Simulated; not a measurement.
Si₂H₄ClF: frequency calculation

- system: Si₂H₄ClF, SMILES F[SiH]([SiH3])Cl
- method: HF/STO-3G, RHF

The geometry was optimised with HF/STO-3G. Figures and captions count atoms from 1; the log counts them from 0 in places.

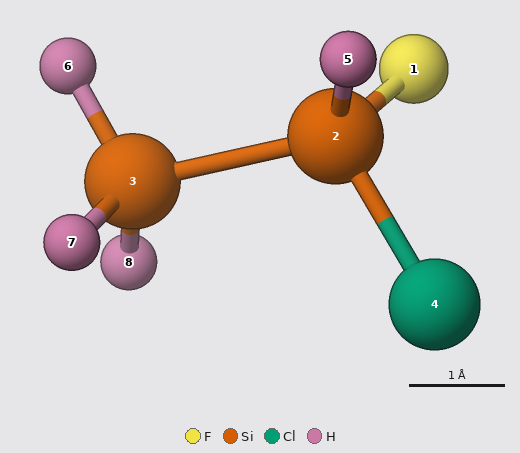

*The structure (ball-and-stick view, seen at a tilt; atoms are numbered from 1 in the order of the input).*

Bond lengths as drawn: Cl–Si 2.10 Å, F–Si 1.62 Å, H–Si 1.42 to 1.43 Å and Si–Si 2.26 Å.

Input:
```yaml
basis:
  gaussian: {orbitals: STO-3G}
crystal:
  periodic: [false, false, false]
  atoms:
    - {symbol: F, position_ang: [-1.347843, 1.807926, 0.159854]}
    - {symbol: Si, position_ang: [-0.358484, 0.789671, -0.615272]}
    - {symbol: Si, position_ang: [0.533639, -0.780985, 0.741466]}
    - {symbol: Cl, position_ang: [-1.532028, -0.122992, -2.099605]}
    - {symbol: H, position_ang: [0.606090, 1.565650, -1.325136]}
    - {symbol: H, position_ang: [1.320136, -0.135106, 1.735858]}
    - {symbol: H, position_ang: [1.364663, -1.645022, -0.023202]}
    - {symbol: H, position_ang: [-0.493973, -1.536241, 1.370137]}
hamiltonian: {xc: hf}
phonons: {temperatures: {t_min: 298.15, t_max: 298.15, t_step: 1}}
```

Hardware: 1 thread of Intel Xeon (Sapphire Rapids), 16 GiB of memory available, shared host.

Launched with:
```bash
dft run in.yaml --threads 1 --pin off --max-ram 3480MiB --events-out events.jsonl --progress --plain --runs-dir runs
```

What the program printed:
```
Functional definition: HF
  name "HF"
  exchange = exact_x
  correlation = 0
470 factors; integrals over basis functions are off by at most 7.8e-6 eV
mean field evaluation 1: about -30644.2313 eV, gradient 2.3e1 eV
mean field evaluation 2: about -30644.2765 eV, gradient 2.3e1 eV
mean field evaluation 4: about -30646.7771 eV, gradient 1.3e0 eV
mean field evaluation 8: about -30646.7891 eV, gradient 1.7e-2 eV
mean field -30646.78913778 eV, -1126.2487276736 hartree, gradient 2.3e-5 eV, S^2 0.000000; 0 other end points of the search recorded, 0 dependent functions left out
the calculation of the forces begins
reference -30646.78913778 eV, -1126.2487276736 hartree; 29, 29 occupied and 7, 7 virtual orbitals, 470 factors
these checks for a lower state are left out or cut short: stability, starts, cluster_reference, orbital_swaps, neighbouring_geometries, increment
470 factors; integrals over basis functions are off by at most 7.8e-6 eV
mean field evaluation 16: about -30646.7891 eV, gradient 8.9e-7 eV
mean field -30646.78908582 eV, -1126.2487257642 hartree, gradient 8.5e-7 eV, S^2 0.000000; 0 other end points of the search recorded, 0 dependent functions left out
[... from here on the field's lines of each further geometry are left out, up to the last ...]
the calculation of the forces begins
reference -30646.78911411 eV, -1126.2487268040 hartree; 29, 29 occupied and 7, 7 virtual orbitals, 470 factors
these checks for a lower state are left out or cut short: stability, starts, cluster_reference, orbital_swaps, neighbouring_geometries, increment
470 factors; integrals over basis functions are off by at most 7.8e-6 eV
mean field -30646.78910915 eV, -1126.2487266216 hartree, gradient 8.6e-7 eV, S^2 0.000000; 0 other end points of the search recorded, 0 dependent functions left out
the calculation of the forces begins
reference -30646.78910915 eV, -1126.2487266216 hartree; 29, 29 occupied and 7, 7 virtual orbitals, 470 factors
Total energy: -30646.78913778 eV, -1126.2487276736 hartree
Atom 0 at    -1.347843     1.807926     0.159854 Å, force     0.000064    -0.000357    -0.000118 eV/Å
Atom 1 at    -0.358484     0.789671    -0.615272 Å, force     0.000700    -0.000404     0.000686 eV/Å
Atom 2 at     0.533639    -0.780985     0.741466 Å, force    -0.000378     0.000154    -0.001193 eV/Å
Atom 3 at    -1.532028    -0.122992    -2.099605 Å, force     0.000224     0.000299    -0.000270 eV/Å
Atom 4 at     0.606090     1.565650    -1.325136 Å, force    -0.000666     0.000188    -0.000460 eV/Å
Atom 5 at     1.320136    -0.135106     1.735858 Å, force    -0.000004    -0.000627     0.000306 eV/Å
Atom 6 at     1.364663    -1.645022    -0.023202 Å, force     0.000289     0.000323     0.000047 eV/Å
Atom 7 at    -0.493973    -1.536241     1.370137 Å, force    -0.000228     0.000423     0.001001 eV/Å
Dipole moment:     0.551045     0.045658     0.466223 e Å
Vibrations: 68.23 156.36 237.25 280.33 526.89 652.01 697.26 702.46 949.76 973.11 1038.72 1147.81 1218.61 1222.36 2865.26 2868.26 2919.54 2924.91 cm⁻¹, zero-point energy 1.329675 eV
```

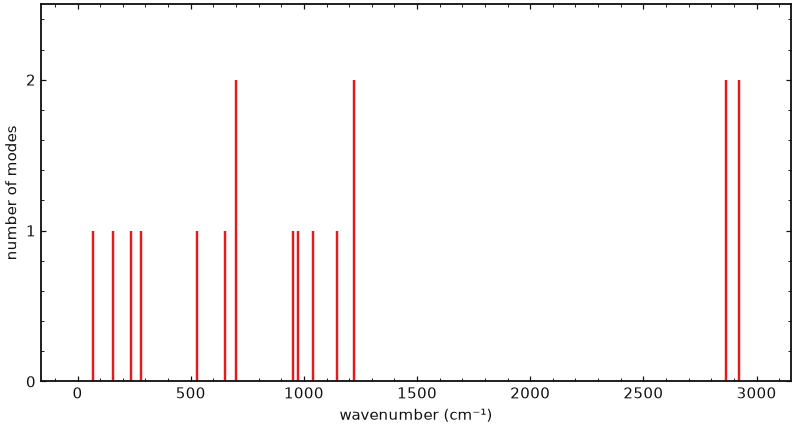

*Harmonic vibrational wavenumbers from the force constants; neighbouring modes closer than 13 cm⁻¹ are counted in one stick.*

18 modes from 68 to 2925 cm⁻¹, none imaginary.

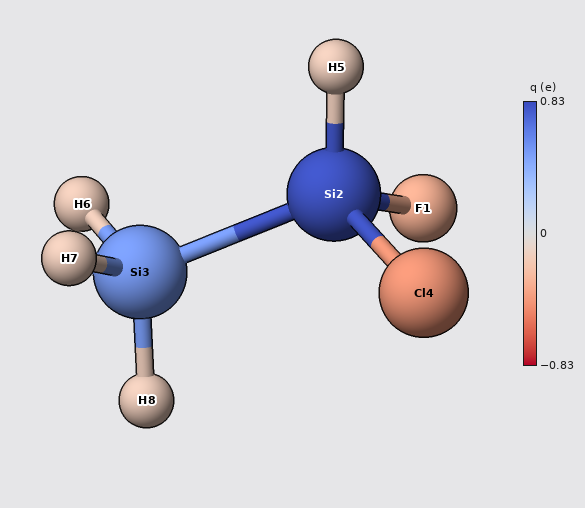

*Mulliken charges, as the colour of each atom (ball-and-stick view, seen at a tilt; atoms are numbered from 1 in the order of the input; Mulliken charges depend strongly on the basis).*

By element: F −0.30, Si +0.49 to +0.79, Cl −0.42 and H −0.14 e.

Results in brief:

```csv
quantity,value
outcome,converged
total energy,−1126.248728 hartree
basis functions,36
largest force,0.001 eV/Å
zero-point energy,0.048865 hartree
dipole moment,3.47 D
"wavenumbers, lowest and highest",68 and 2925 cm⁻¹
wall time,38 s
peak memory,0.1 GiB
```
